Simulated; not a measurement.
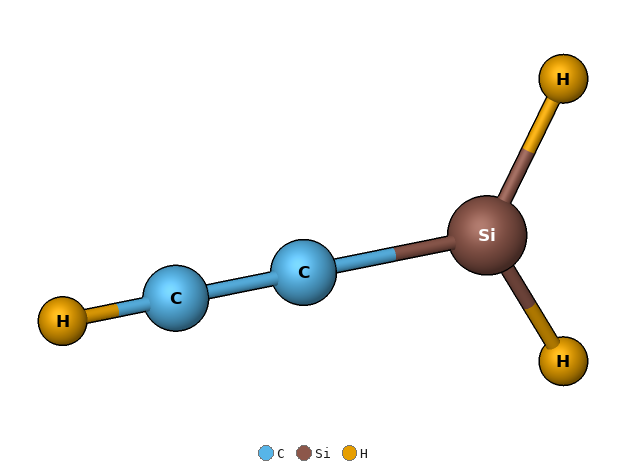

The species has charge +1 and is a spin singlet. Computed geometry: PBE0-D4/def2-TZVP optimisation. No frequency run is at hand to confirm it as a minimum. Method: RKS PBE0-D4/def2-TZVPP.

Q: What is the HOMO energy (Kohn–Sham orbital)?

A: −14.53 eV.

Q: Give the LUMO energy (Kohn–Sham orbital) at this level.

A: −9.43 eV.

Run time: the PBE0-D4/def2-TZVPP run behind this (6 atoms in its input) took 1.5 s (wall time) on 2 threads of Intel Xeon Platinum 8259CL. The host was shared with other jobs. The program was a development build.
